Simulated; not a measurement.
# States layer by layer in Rh(210)

The density of states of Rh(210), projected onto the atoms of each layer (r²SCAN, 18 × 14 k-points in the plane). Symbols along the top name the layers, the dashed line is the Fermi level. The brightest or darkest 1 % of values share one colour.

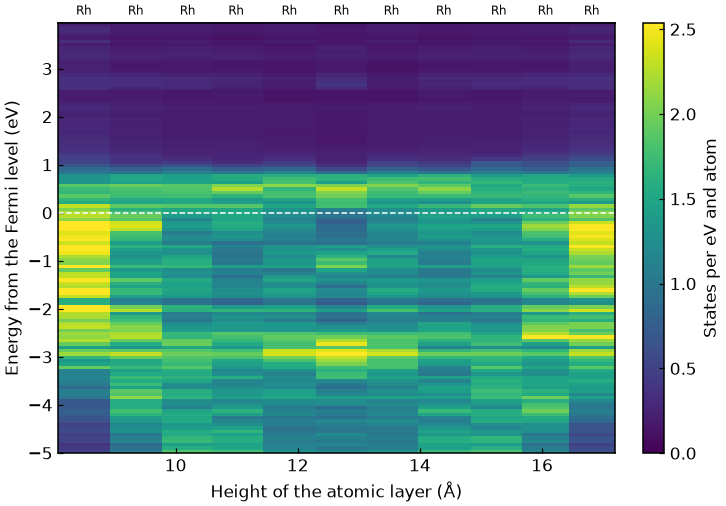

Within 1 eV of the Fermi level the lowest layer holds 2.01 states per eV and atom, the topmost 1.90 and the middle one 1.31. Near the lower face the layers keep the bulk's spacing, near the upper one they are relaxed.

Unless a measurement is named, the values are calculated.

Cost of the run (SCF and DOS, r2SCAN, Rh, 11 atoms, k-mesh 18×14×1, cutoff 500 eV): 24 min of wall time on 4 threads of Arm Neoverse N1, shared host.
